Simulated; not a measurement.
# States layer by layer in 2H-MoOS bilayer

The density of states of 2H-MoOS bilayer, projected onto the atoms of each layer (PBE-D3(BJ), 18 × 18 k-points in the plane). Symbols along the top name the layers, the dashed line is the Fermi level. The brightest or darkest 1 % of values share one colour.

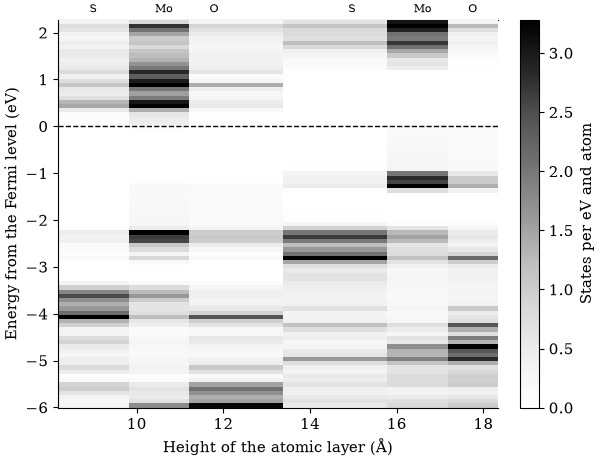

Within 1 eV of the Fermi level the Mo layer at 10.6 Å has the most states, 1.01 per eV and atom, and the S layer at 15.0 Å the fewest, 0.01. Only some of the empty bands were computed, so the map stops below the last of them and may lack states near its top. The sheet is a model: the run doesn't tell whether it can be made.

Cost of the run (SCF, bands and DOS, PBE-D3(BJ), MoSO, 6 atoms, k-mesh 18×18×1, cutoff 420 eV): 10 s of wall time on 4 threads of AMD EPYC 9R45 (Zen 5), shared host.
